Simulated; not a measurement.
# ZrF2: from a guess to a relaxed structure, part 4 of 4

Where does this trial cell of ZrF2 go when cell and atoms are let free, and does the end survive a random kick?

DFT PBE+D3(BJ), scalar-relativistic, plane waves, PAW.

### 7 Random kick, then relaxation

Atoms are moved at random (σ = 0.05 Å a coordinate) and the cell is strained at random (σ = 1.5 % a component).

Contents of input.yaml:

```yaml
crystal:
  lattice:
    - [-1.6478516933, 2.8001096342, -0.0868382537]
    - [0.034917494, -0.1497283027, 5.428394468]
    - [4.7352447272, 2.6798415959, -0.0456198664]
  atoms:
    - { symbol: Zr, position: [0.5165185464, 0.2051172568, 0.1635086416] }
    - { symbol: Zr, position: [-0.0094993304, 0.1922017302, 0.658532582] }
    - { symbol: F, position: [1.0044548801, 0.94447489, 0.0122289735] }
    - { symbol: F, position: [0.5099771499, 0.9304476508, 0.499259294] }
    - { symbol: F, position: [0.4925926822, 0.5552229035, 0.1627579856] }
    - { symbol: F, position: [-0.0140439282, 0.5508669687, 0.6703791899] }
basis:
  ecutwfc: 420
kpoints:
  mp_grid: { grid: [4, 4, 4] }
hamiltonian:
  xc: pbe
  dispersion: d3bj
scf:
  occupations: { method: gaussian, width: 0.1 }
  lower_state_search: "off"
output:
  forces: true
  stress: true
  eigenvalues: true
relax:
  adjacent_minimum: "off"
  f_tol: 0.025
  max_steps: 60
  cell: { stress_tol: 0.25 }
```

Launch:

```
$ dft run input.yaml --threads 1 --pin off --max-ram 2048MiB --backend cpu --events-out ev --progress --plain --runs-dir out
```

The log of the run:

```text
Warning: RAYON_NUM_THREADS=1 ignored (pool sized by the plan → 1); use --threads N
Engine: dft, aarch64-unknown-linux-gnu
Pseudopotentials: kind: paw
Pseudopotential: Zr, paw, valence charge 12, recommended cutoff 420 eV (normal), Zr.paw
Pseudopotential: F, paw, valence charge 7, recommended cutoff 420 eV (normal), F.paw
Functional definition: PBE
  parameter kappa = 0.804
  parameter beta = 0.06672455060314922
  exchange = pbe_x(kappa = kappa, mu = beta*pi^2/3)
  correlation = pbe_c(beta = beta)
Crystal: 6 atoms, lattice volume = 95.871 Å³
Basis set: ecut = 420 eV, 1873 PW (Γ), exchange–correlation on 48×80×80 points (8 copies of the dense FFT grid, shifted against one another)
Bands: 32, of which v1, the nominal top of the filled ones, is band 26 counted from 1 (25 counted from 0)
Symmetry: 1 space group operations
Space group: P1 (ITA 1), of the structure as read, at distance tolerance 4.6e-5 Å
k-points: 36 of 64 (time reversal used)
Non-local potential: Zr, projectors of the file, l = 0: 3, l = 1: 2, l = 2: 2, l = 3: 2
Non-local potential: F, projectors of the file, l = 0: 2, l = 1: 2, l = 2: 1
PAW form: soft (Blöchl's): semilocal exchange-correlation on the pseudo side does not see the compensation charge
PAW one-centre angular grid: Zr, 590 points (default); XC on 64 Gauss nodes
PAW one-centre angular grid: F, 110 points (default); XC on 64 Gauss nodes
Initial density: superposition of atomic densities (neutral atoms: chi_scale 0, normalization atom), corrected by the library's trained network
Initial wavefunctions: pseudopotential atomic-orbital guess
Functional: x = pbe(κ = 0.804, μ = 0.2195149727645171), c = pbe(β = 0.06672455060314922)
SCF iter   1: F=—  HF=-11606.525667 eV  |F-HF|=—  |Δ(HF+E_count)|=         —  Δρ=9.03e-3  dr2=6.08e-2  ethr=1.77e-3  ⟨swp⟩=5.2  Hψ=4741  notcnv=0
preconditioner: auto → Resta (q_TF=auto, 2.464 Å⁻¹)  ε∞=8.5  [insulator: Δε(μ)=0.461 eV  Ē_g=7.304 eV  σ=0.100 eV  W_gap=1.00  n_scr=22 (ndim 8)  ℏωp=20.1 eV  f_vac=0.085  D(μ)=0.01/eV (n_scr^D=0)  ε∞_Penn≈8.5]
SCF iter   2: F=—  HF=-11606.522990 eV  |F-HF|=—  |Δ(HF+E_count)|=   2.68e-3  Δρ=5.02e-3  dr2=1.91e-2  ethr=1.17e-4  ⟨swp⟩=1.0  Hψ=1453  notcnv=0
SCF iter   3: F=—  HF=-11606.524260 eV  |F-HF|=—  |Δ(HF+E_count)|=   1.27e-3  Δρ=3.13e-3  dr2=8.31e-3  ethr=3.66e-5  ⟨swp⟩=2.0  Hψ=1660  notcnv=0
SCF iter   4: F=—  HF=-11606.522977 eV  |F-HF|=—  |Δ(HF+E_count)|=   1.28e-3  Δρ=5.36e-4  dr2=2.48e-4  ethr=1.60e-5  ⟨swp⟩=2.4  Hψ=1580  notcnv=0
SCF iter   5: F=—  HF=-11606.523037 eV  |F-HF|=—  |Δ(HF+E_count)|=   5.97e-5  Δρ=2.37e-4  dr2=8.37e-5  ethr=4.77e-7  ⟨swp⟩=2.0  Hψ=1602  notcnv=0
SCF iter   6: F=—  HF=-11606.523079 eV  |F-HF|=—  |Δ(HF+E_count)|=   4.29e-5  Δρ=9.47e-5  dr2=1.18e-5  ethr=1.61e-7  ⟨swp⟩=2.0  Hψ=1593  notcnv=0  defer=1
SCF iter   7: F=—  HF=-11606.523084 eV  |F-HF|=—  |Δ(HF+E_count)|=   4.89e-6  Δρ=8.79e-5  dr2=5.31e-6  ethr=2.27e-8  ⟨swp⟩=2.0  Hψ=1746  notcnv=0  defer=1
SCF iter   8: F=—  HF=-11606.523084 eV  |F-HF|=—  |Δ(HF+E_count)|=   5.86e-7  Δρ=1.63e-5  dr2=1.97e-7  ethr=1.02e-8  ⟨swp⟩=2.0  Hψ=1628  notcnv=0  defer=1
SCF iter   9: F=-11606.523084 eV  HF=-11606.523084 eV  |F-HF|=1.47e-8  |Δ(HF+E_count)|=   1.08e-7  Δρ=8.86e-6  dr2=5.72e-8  ethr=1.92e-10  ⟨swp⟩=8.4  Hψ=4345  notcnv=0
SCF 1 converged in 9 iterations: F = -11606.523084 eV  dr2 = 5.72e-8
relax step   1: F+E_penalty+E_count = -11606.52308382 eV  Δ(F+E_penalty+E_count) = +0.000e0 eV  max|allowed force component| = 1.260e0 eV/Å  Δτ_max = 0.0000 Å  P = -3.334 GPa  Ω = 95.871 Å³  (9 SCF iters, dr2 threshold 1.00e-7 eV, accepted)
Crystal: 6 atoms, lattice volume = 98.683 Å³
Basis set: ecut = 420 eV, 1933 PW (Γ), exchange–correlation on 48×80×80 points (8 copies of the dense FFT grid, shifted against one another)
Initial density: handed on by an earlier stage of this run
Initial wavefunctions: those handed on with the density
iter 1 solved again at ethr=1.02e-3 eV; its pass at ethr=3.10e-3 eV (dr2=5.31e-1 eV) is discarded
SCF iter   1: F=—  HF=-11606.727623 eV  |F-HF|=—  |Δ(HF+E_count)|=         —  Δρ=2.57e-2  dr2=5.31e-1  ethr=1.02e-3  ⟨swp⟩=1.0  Hψ=6994  notcnv=0
preconditioner: auto → Resta (q_TF=auto, 2.452 Å⁻¹)  ε∞=7.2  [insulator: Δε(μ)=0.729 eV  Ē_g=7.951 eV  σ=0.100 eV  W_gap=1.00  n_scr=22 (ndim 8)  ℏωp=19.8 eV  f_vac=0.127  D(μ)=0.00/eV (n_scr^D=0)  ε∞_Penn≈7.2]
SCF iter   2: F=—  HF=-11606.604622 eV  |F-HF|=—  |Δ(HF+E_count)|=   1.23e-1  Δρ=1.24e-2  dr2=1.29e-1  ethr=1.02e-3  ⟨swp⟩=2.6  Hψ=1612  notcnv=0
SCF iter   3: F=—  HF=-11606.571900 eV  |F-HF|=—  |Δ(HF+E_count)|=   3.27e-2  Δρ=4.76e-3  dr2=2.47e-2  ethr=2.48e-4  ⟨swp⟩=2.0  Hψ=1927  notcnv=0  defer=10
SCF iter   4: F=—  HF=-11606.567423 eV  |F-HF|=—  |Δ(HF+E_count)|=   4.48e-3  Δρ=1.39e-3  dr2=2.76e-3  ethr=4.74e-5  ⟨swp⟩=2.0  Hψ=1640  notcnv=0  defer=10
SCF iter   5: F=—  HF=-11606.566964 eV  |F-HF|=—  |Δ(HF+E_count)|=   4.60e-4  Δρ=8.25e-4  dr2=5.92e-4  ethr=5.30e-6  ⟨swp⟩=2.1  Hψ=1683  notcnv=0  defer=10
SCF iter   6: F=—  HF=-11606.566646 eV  |F-HF|=—  |Δ(HF+E_count)|=   3.18e-4  Δρ=3.18e-4  dr2=1.12e-4  ethr=1.14e-6  ⟨swp⟩=2.0  Hψ=1709  notcnv=0  defer=10
SCF iter   7: F=—  HF=-11606.566662 eV  |F-HF|=—  |Δ(HF+E_count)|=   1.59e-5  Δρ=8.67e-5  dr2=9.88e-6  ethr=2.15e-7  ⟨swp⟩=2.1  Hψ=1655  notcnv=0  defer=10
SCF iter   8: F=—  HF=-11606.566667 eV  |F-HF|=—  |Δ(HF+E_count)|=   4.78e-6  Δρ=4.95e-5  dr2=2.52e-6  ethr=1.90e-8  ⟨swp⟩=2.0  Hψ=1662  notcnv=0  defer=10
SCF iter   9: F=-11606.566668 eV  HF=-11606.566667 eV  |F-HF|=1.85e-7  |Δ(HF+E_count)|=   7.63e-7  Δρ=1.50e-5  dr2=2.28e-7  ethr=1.15e-9  ⟨swp⟩=6.5  Hψ=4947  notcnv=0
SCF 2 converged in 9 iterations: F = -11606.566668 eV  dr2 = 2.28e-7
relax step   2: F+E_penalty+E_count = -11606.56666757 eV  Δ(F+E_penalty+E_count) = -4.358e-2 eV  max|allowed force component| = 5.393e-1 eV/Å  Δτ_max = 0.1713 Å  P = -0.188 GPa  Ω = 98.683 Å³  energy of the carried Pulay correction = -8.830e-3 eV  (9 SCF iters, dr2 threshold 6.00e-7 eV, accepted)
Crystal: 6 atoms, lattice volume = 96.378 Å³
Basis set: ecut = 420 eV, 1891 PW (Γ), exchange–correlation on 48×80×80 points (8 copies of the dense FFT grid, shifted against one another)
iter 1 solved again at ethr=3.61e-4 eV; its pass at ethr=3.10e-3 eV (dr2=1.88e-1 eV) is discarded
SCF iter   1: F=—  HF=-11606.729887 eV  |F-HF|=—  |Δ(HF+E_count)|=         —  Δρ=1.50e-2  dr2=1.88e-1  ethr=3.61e-4  ⟨swp⟩=1.0  Hψ=6382  notcnv=0
preconditioner: auto → Resta (q_TF=auto, 2.462 Å⁻¹)  ε∞=7.8  [insulator: Δε(μ)=0.649 eV  Ē_g=7.678 eV  σ=0.100 eV  W_gap=1.00  n_scr=22 (ndim 8)  ℏωp=20.0 eV  f_vac=0.108  D(μ)=0.00/eV (n_scr^D=0)  ε∞_Penn≈7.8]
SCF iter   2: F=—  HF=-11606.688939 eV  |F-HF|=—  |Δ(HF+E_count)|=   4.09e-2  Δρ=7.20e-3  dr2=3.89e-2  ethr=3.61e-4  ⟨swp⟩=2.6  Hψ=1818  notcnv=0
SCF iter   3: F=—  HF=-11606.679328 eV  |F-HF|=—  |Δ(HF+E_count)|=   9.61e-3  Δρ=3.18e-3  dr2=1.05e-2  ethr=7.47e-5  ⟨swp⟩=2.0  Hψ=1836  notcnv=0
SCF iter   4: F=—  HF=-11606.677107 eV  |F-HF|=—  |Δ(HF+E_count)|=   2.22e-3  Δρ=7.66e-4  dr2=9.59e-4  ethr=2.03e-5  ⟨swp⟩=2.0  Hψ=1569  notcnv=0
SCF iter   5: F=—  HF=-11606.676966 eV  |F-HF|=—  |Δ(HF+E_count)|=   1.41e-4  Δρ=5.78e-4  dr2=2.57e-4  ethr=1.84e-6  ⟨swp⟩=2.1  Hψ=1768  notcnv=0
SCF iter   6: F=—  HF=-11606.676736 eV  |F-HF|=—  |Δ(HF+E_count)|=   2.31e-4  Δρ=1.87e-4  dr2=3.29e-5  ethr=4.95e-7  ⟨swp⟩=2.0  Hψ=1625  notcnv=0
SCF iter   7: F=—  HF=-11606.676749 eV  |F-HF|=—  |Δ(HF+E_count)|=   1.29e-5  Δρ=6.00e-5  dr2=6.19e-6  ethr=6.32e-8  ⟨swp⟩=2.0  Hψ=1603  notcnv=0
SCF iter   8: F=—  HF=-11606.676749 eV  |F-HF|=—  |Δ(HF+E_count)|=   7.27e-7  Δρ=2.56e-5  dr2=6.71e-7  ethr=1.19e-8  ⟨swp⟩=2.0  Hψ=1542  notcnv=0
SCF iter   9: F=-11606.676750 eV  HF=-11606.676750 eV  |F-HF|=3.11e-8  |Δ(HF+E_count)|=   4.97e-7  Δρ=1.31e-5  dr2=1.33e-7  ethr=1.15e-9  ⟨swp⟩=8.5  Hψ=4438  notcnv=0
SCF 3 converged in 9 iterations: F = -11606.676750 eV  dr2 = 1.33e-7
relax step   3: F+E_penalty+E_count = -11606.67674984 eV  Δ(F+E_penalty+E_count) = -1.101e-1 eV  max|allowed force component| = 2.265e-1 eV/Å  Δτ_max = 0.0842 Å  P = +0.215 GPa  Ω = 96.378 Å³  energy of the carried Pulay correction = -1.610e-3 eV  (9 SCF iters, dr2 threshold 6.00e-7 eV, accepted)
[... 12 lines left out ...]
relax step   4: F+E_penalty+E_count = -11606.68536068 eV  Δ(F+E_penalty+E_count) = -8.611e-3 eV  max|allowed force component| = 1.151e-1 eV/Å  Δτ_max = 0.0199 Å  P = +0.012 GPa  Ω = 96.202 Å³  energy of the carried Pulay correction = -1.051e-3 eV  (7 SCF iters, dr2 threshold 6.00e-7 eV, accepted)
[... 12 lines left out ...]
relax step   5: F+E_penalty+E_count = -11606.68989117 eV  Δ(F+E_penalty+E_count) = -4.530e-3 eV  max|allowed force component| = 4.117e-2 eV/Å  Δτ_max = 0.0545 Å  P = +0.034 GPa  Ω = 96.190 Å³  energy of the carried Pulay correction = -1.013e-3 eV  (7 SCF iters, dr2 threshold 6.00e-7 eV, accepted)
[... 12 lines left out ...]
relax step   6: F+E_penalty+E_count = -11606.69025284 eV  Δ(F+E_penalty+E_count) = -3.617e-4 eV  max|allowed force component| = 8.679e-3 eV/Å  Δτ_max = 0.0102 Å  P = -0.016 GPa  Ω = 96.285 Å³  energy of the carried Pulay correction = -1.315e-3 eV  (7 SCF iters, dr2 threshold 1.06e-7 eV, accepted)
[... 10 lines left out ...]
relax step   7: F+E_penalty+E_count = -11606.69390060 eV  Δ(F+E_penalty+E_count) = -3.648e-3 eV  max|allowed force component| = 9.281e-3 eV/Å  Δτ_max = 0.0000 Å  P = +0.046 GPa  Ω = 96.285 Å³  stress off target by 2.57e-1 GPa  SCF on the basis re-selected at this cell (its energy is not comparable with the rows above)  (6 SCF iters)
[... 12 lines left out ...]
relax step   8: F+E_penalty+E_count = -11606.69384200 eV  Δ(F+E_penalty+E_count) = +5.860e-5 eV  max|allowed force component| = 2.267e-2 eV/Å  Δτ_max = 0.0037 Å  P = -0.118 GPa  Ω = 96.521 Å³  energy of the carried Pulay correction = -7.433e-4 eV  (7 SCF iters, dr2 threshold 1.65e-7 eV, accepted)
iter 1 solved again at ethr=1.03e-8 eV; its pass at ethr=3.10e-3 eV (dr2=5.36e-6 eV) is discarded
SCF iter   1: F=—  HF=-11606.694959 eV  |F-HF|=—  |Δ(HF+E_count)|=         —  Δρ=5.32e-5  dr2=3.60e-7  ethr=1.03e-8  ⟨swp⟩=3.9  Hψ=8198  notcnv=0
preconditioner: auto → Resta (q_TF=auto, 2.461 Å⁻¹)  ε∞=7.6  [insulator: Δε(μ)=0.676 eV  Ē_g=7.794 eV  σ=0.100 eV  W_gap=1.00  n_scr=22 (ndim 8)  ℏωp=20.0 eV  f_vac=0.110  D(μ)=0.00/eV (n_scr^D=0)  ε∞_Penn≈7.6]
SCF iter   2: F=—  HF=-11606.694711 eV  |F-HF|=—  |Δ(HF+E_count)|=   2.48e-4  Δρ=2.65e-5  dr2=1.14e-7  ethr=6.93e-10  ⟨swp⟩=2.0  Hψ=2088  notcnv=0
SCF iter   3: F=—  HF=-11606.694714 eV  |F-HF|=—  |Δ(HF+E_count)|=   2.15e-6  Δρ=1.12e-5  dr2=1.80e-8  ethr=2.19e-10  ⟨swp⟩=2.2  Hψ=1602  notcnv=0
SCF iter   4: F=—  HF=-11606.694714 eV  |F-HF|=—  |Δ(HF+E_count)|=   3.96e-7  Δρ=1.37e-6  dr2=1.53e-9  ethr=3.46e-11  ⟨swp⟩=2.0  Hψ=1718  notcnv=0
SCF iter   5: F=-11606.694714 eV  HF=-11606.694714 eV  |F-HF|=2.49e-10  |Δ(HF+E_count)|=  5.86e-10  Δρ=6.59e-7  dr2=6.57e-10  ethr=2.88e-12  ⟨swp⟩=4.8  Hψ=4043  notcnv=0
SCF 9 converged in 5 iterations: F = -11606.694714 eV  dr2 = 6.57e-10
relax step   9: F+E_penalty+E_count = -11606.69471394 eV  Δ(F+E_penalty+E_count) = -8.719e-4 eV  max|allowed force component| = 2.267e-2 eV/Å  Δτ_max = 0.0000 Å  P = -0.112 GPa  Ω = 96.521 Å³  stress off target by 2.12e-1 GPa  SCF on the basis re-selected at this cell (its energy is not comparable with the rows above)  (5 SCF iters)
basis re-selected at this cell: Δ(F+E_penalty+E_count) = -8.719e-4 eV, ΔP = +0.006 GPa vs the last step (what re-selecting the basis moved, of the pressure what is left beyond the Pulay correction that the steps carried, after the strain that the cell walked since its last selection, with what the two solves' SCF thresholds leave and, on support functions, any second-order correction that the steps lacked; it is no measure of the basis error at this ecutwfc). This SCF's stress stands 2.12e-1 GPa from its target on what of the cell is left free (relax.cell.stress_tol is 2.50e-1 GPa) and its largest allowed force component is 2.27e-2 eV/Å (relax.f_tol is 2.50e-2 eV/Å): within both
SCF converged after 5 iterations
Free energy (F): -11606.694714 eV
Harris-Foulkes:  -11606.694714 eV  (|F-HF|=2.49e-10)
Internal energy: -11606.694714 eV  (E = F + TS)
E sigma→0 (E₀):  -11606.694714 eV
Entropy (-TS):   -0.000000 eV (-0.000 meV/atom)
Fermi energy:    8.085650 eV
--- Per-component energies (eV) ---
  E_band       = -463.075588
  E_kinetic    = 1490.699334
  E_local      = -4126.785549  (includes V_loc(G=0)·N_el)
  E_nonlocal   = 451.518199
  E_hartree    = 1466.994582
  E_xc         = -641.708774
  E_vxc        = -789.770411  (∫ρ·V_xc dr)
  E_paw        = -6708.478343  (= ΣΔE_a)
  E_vpaw       = -422.734956  (= ΣTr[D̂ρ^β])
  E_aug_tail   = 0.008317  (compensation charges beyond the density's cutoff)
  E_ewald      = -3538.002133
  E_disp       = -0.940347  (pairwise vdW)
  E_smearing   = -0.000000  (= −TS)
  E_closure    = 0.000000  (closes the sum)
  Σ components = -11606.694714   (vs F -11606.694714, Δ=0.00e0)
--- Forces (eV/Å), atoms counted from 1 ---
  atom   1  Zr    -0.00649993    -0.00713129     0.00652331
  atom   2  Zr    -0.00592410    -0.00743310     0.01579953
  atom   3  F      0.00473126     0.00634732     0.00358142
  atom   4  F      0.00678892     0.00745263     0.00888359
  atom   5  F     -0.00107537    -0.00035982    -0.01213644
  atom   6  F      0.00197838     0.00112527    -0.02267964
  max |Σ_I F_I| component: 2.82e-5 eV/Å
--- Stress (GPa, compression-positive) ---
       -0.111671       0.008197      -0.039755
        0.008197      -0.062315       0.068899
       -0.039755       0.068899      -0.162008
  P = ⅓ Tr σ = -0.1120 GPa (-1.120 kbar)
--- Band table (eV; the first three rows and the last of 36) ---
  k-point 0: bands = ["-41.7050", "-41.6061", "-20.8344", "-20.5671", "-20.2601", "-19.4818", "-19.2990", "-19.2621", "-17.0059", "-16.6474", "-15.2736", "-15.1783", "0.7621", "0.8845", "1.1340", "1.3937", "1.4779", "1.5313", "2.0241", "2.0871", "2.1531", "2.7862", "3.0038", "3.0249", "6.2005", "6.8702", "9.0547", "9.2481", "9.5078", "11.3676", "11.6085", "11.7149"]
  k-point 1: bands = ["-41.6907", "-41.6208", "-20.7999", "-20.6164", "-20.1219", "-19.4555", "-19.4274", "-19.3262", "-16.9352", "-16.6869", "-15.2569", "-15.1891", "0.8093", "0.9881", "1.2285", "1.3877", "1.4128", "1.4735", "2.0548", "2.1058", "2.1861", "2.8113", "2.8164", "2.9700", "6.5934", "7.0095", "8.8953", "9.2526", "9.3688", "11.0820", "11.2993", "11.5569"]
  k-point 2: bands = ["-41.6561", "-41.6556", "-20.7141", "-20.7121", "-19.7899", "-19.7893", "-19.3916", "-19.3911", "-16.7975", "-16.7955", "-15.2202", "-15.2200", "0.9851", "0.9863", "1.2742", "1.2752", "1.4490", "1.4521", "2.1097", "2.1118", "2.4055", "2.4082", "2.8901", "2.8929", "7.1692", "7.1704", "8.6289", "8.6315", "10.2531", "10.2558", "10.9209", "10.9215"]
  k-point 35: bands = ["-41.6110", "-41.6102", "-20.5970", "-20.5936", "-20.2665", "-20.2642", "-19.4420", "-19.4398", "-16.6318", "-16.6301", "-15.2564", "-15.2560", "0.4375", "0.4440", "1.2858", "1.2880", "1.3669", "1.3677", "1.8893", "1.8916", "2.3621", "2.3719", "2.9298", "2.9310", "6.8395", "6.8410", "9.5862", "9.5922", "11.6191", "11.6275", "12.5004", "12.5019"]
--- Relaxed structure (7 steps of the walk, 7 accepted, 2 SCFs on fresh bases) ---
  F+E_penalty+E_count = -11606.69471394 eV   max|allowed force component| = 2.267e-2 eV/Å   (the final SCF, on the basis selected at the relaxed cell)
  cell:  # Å, volume = 96.5211 Å³
    - [-1.6155133719137846, 2.795258732771486, -0.013855073165967485]
    - [-0.011681543434999116, -0.0355529318159447, 5.410601329165815]
    - [4.787223457026881, 2.7598364285123815, -0.027881968661588416]
  atoms:
    - { symbol: Zr, position: [0.5010213068598781, 0.19485410060743974, 0.1676050691215911] }
    - { symbol: Zr, position: [0.0010511203971331335, 0.19480017079456569, 0.6675193353534999] }
    - { symbol: F, position: [0.9979902587874524, 0.9494844122867638, 0.002207662308512043] }
    - { symbol: F, position: [0.4980142785557998, 0.9493110846224431, 0.5021268540107302] }
    - { symbol: F, position: [0.5009094218165174, 0.5449282603941393, 0.16374725527567402] }
    - { symbol: F, position: [0.0010136135832198006, 0.5449533712946484, 0.6634604905299926] }
```

Run time: 1.8 min. Hardware: 1 thread of Arm Neoverse V1, shared host; peak memory 0.37 GiB.

Step by step:

```
step  energy from step 1 (eV/cell)  largest force component (eV/Å)  pressure (GPa)  volume (Å³)
   1                        0.0000                          1.2595           -3.33        95.87
   2                       -0.0436                          0.5393           -0.19        98.68
   3                       -0.1537                          0.2265            0.21        96.38
   4                       -0.1623                          0.1151            0.01        96.20
   5                       -0.1668                          0.0412            0.03        96.19
   6                       -0.1672                          0.0087           -0.02        96.28
   7                       -0.1708                          0.0093            0.05        96.28
   8                       -0.1708                          0.0227           -0.12        96.52
   9                       -0.1716                          0.0227           -0.11        96.52
```

Step 1 is the start. Steps 7, 9 each repeat the geometry before them on a plane-wave basis chosen anew, so the energy can jump there without any move.

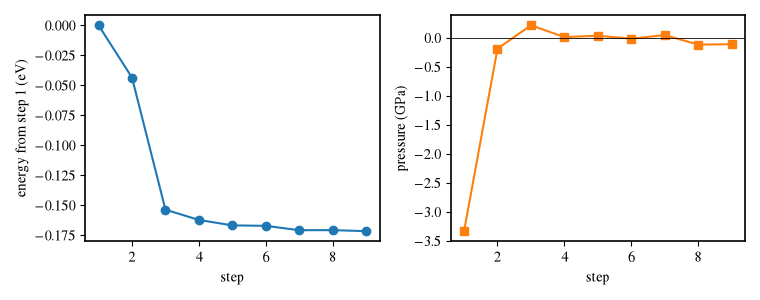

Energy and pressure along the relaxation.

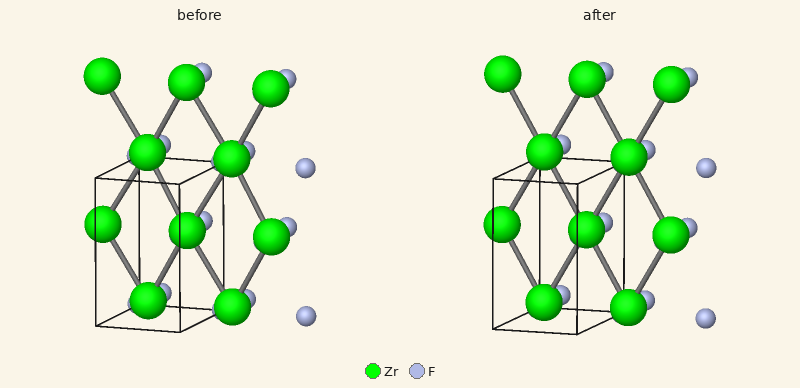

Before and after, at one scale.

|  | before | after | change |
| --- | --- | --- | --- |
| a (Å) | 3.250 | 3.229 | -0.7 % |
| b (Å) | 5.431 | 5.411 | -0.4 % |
| c (Å) | 5.441 | 5.526 | +1.6 % |
| α (°) | 90.94 | 90.58 | -0.4 % |
| β (°) | 90.96 | 90.06 | -1.0 % |
| γ (°) | 93.08 | 90.51 | -2.8 % |
| volume (Å³/atom) | 15.98 | 16.09 | +0.7 % |
| shortest distance (Å) | 1.907 | 1.894 | -0.7 % |
| space group (0.01 Å) | P1 | P1 | same |

Change from the reference: -0.8 meV/atom, +0.2 % in volume. At a tolerance of 0.1 Å, which suits this loose relaxation, its space group is Cm.

### 8 Outcome

This closing draws on all 4 parts. Changes of volume or cell count from the first structure of part 1.

| quantity | value |
| --- | --- |
| symmetry at the end (tolerance 0.02 Å) | space group P3m1 (No. 156) |
| conventional cell | a = 3.201 Å, b = 3.201 Å, c = 5.424 Å, α = 90.00°, β = 90.00°, γ = 120.00° |
| volume | 16.05 Å³/atom |
| energy over the elements (uncorrected; H, N, O, F and Cl as molecules) | -2.60 eV/atom |
| gap on the mesh | 0.33 eV |

**Reading.** The space group P3m1 (No. 156) is kept, and the volume per atom grows by 1.7 % from the first guess. It lies below the elements, which doesn't yet make it stable: competing phases were not computed in this session. The kick test gives no clear verdict at this accuracy.
